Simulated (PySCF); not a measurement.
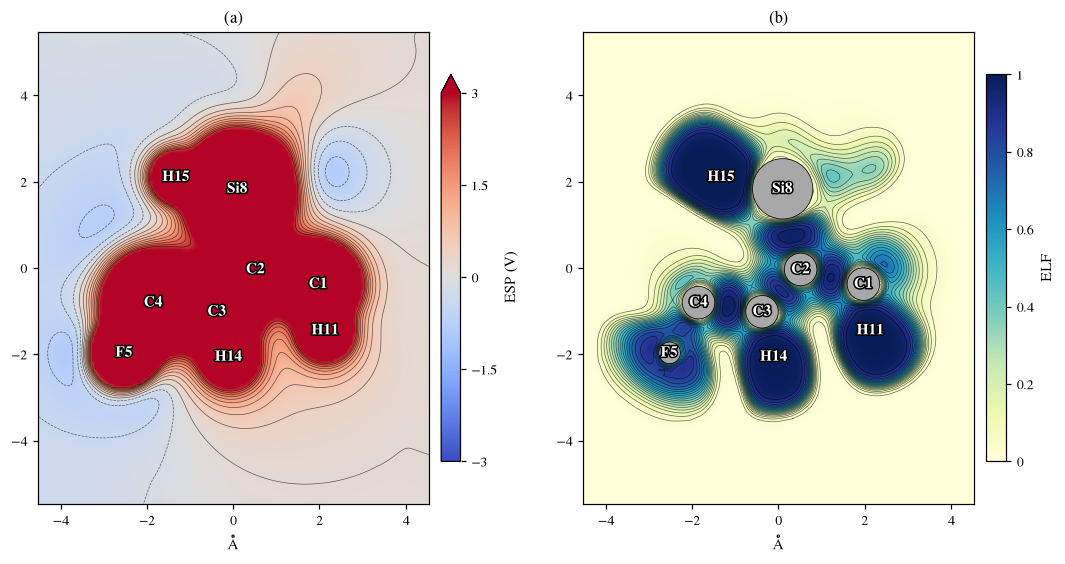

Figure 1: C4H9F3N2Si (SMILES C/C(=C/C(F)(F)F)[SiH](N)N). (a) molecular electrostatic potential; (b) ELF on the plane of atoms C1, C2 and Si8. Grey discs cover the atomic cores in the ELF map.

Geometry: GFN2-xTB.

Computed with PySCF, PBE0/pcSseg-1, SCF density, gas phase, non-relativistic.

```yaml
atoms:
  - { symbol: C, position_ang: [-0.3884, -1.9636, 0.0290] }
  - { symbol: C, position_ang: [-0.5416, -0.4780, 0.0021] }
  - { symbol: C, position_ang: [-1.7490, 0.0528, 0.1612] }
  - { symbol: C, position_ang: [-2.0263, 1.5144, 0.1697] }
  - { symbol: F, position_ang: [-3.3289, 1.7739, 0.3755] }
  - { symbol: F, position_ang: [-1.7084, 2.1335, -0.9874] }
  - { symbol: F, position_ang: [-1.3624, 2.1844, 1.1369] }
  - { symbol: Si, position_ang: [1.0803, 0.5206, -0.1922] }
  - { symbol: N, position_ang: [1.9098, -0.3628, -1.4239] }
  - { symbol: N, position_ang: [2.1177, 0.4157, 1.1789] }
  - { symbol: H, position_ang: [-1.3483, -2.4721, 0.0945] }
  - { symbol: H, position_ang: [0.2216, -2.2465, 0.8853] }
  - { symbol: H, position_ang: [0.1390, -2.2932, -0.8629] }
  - { symbol: H, position_ang: [-2.6400, -0.5473, 0.2976] }
  - { symbol: H, position_ang: [0.8557, 1.9455, -0.4030] }
  - { symbol: H, position_ang: [2.8827, -0.1368, -1.5541] }
  - { symbol: H, position_ang: [1.4643, -0.4386, -2.3246] }
  - { symbol: H, position_ang: [1.8325, 0.8635, 2.0332] }
  - { symbol: H, position_ang: [2.5802, -0.4562, 1.3767] }
```

Interpret the plot.

The plane passes through C, F, Si and H nuclei. C–C (1.33 Å): the ELF peaks at about 0.90 between the atoms: a short, multiple covalent bond. C–F (1.34 Å): the ELF peaks at about 0.85 between the atoms (a polar covalent bond). C–Si (1.91 Å): the ELF peaks at about 1 between the atoms; localised, covalent bonding. C–C (1.49 Å): the ELF peaks at about 1 between the atoms; localised, covalent bonding. C–H (1.08 Å): the ELF climbs to about 1 towards the hydrogen, as it does in any bond to H (a covalent bond by its length). The ELF also peaks beside F5, away from the bonds: lone-pair regions. Outside the dense part of the molecule the potential is most negative (−0.9 V) near F5.

Cost: the PBE0/pcSseg-1 NMR shielding run behind this (19 atoms in its input) took 1.7 min (wall time) on one thread of Arm Neoverse N1, with a peak memory of 0.98 GiB. The host was shared, so the time is rough.
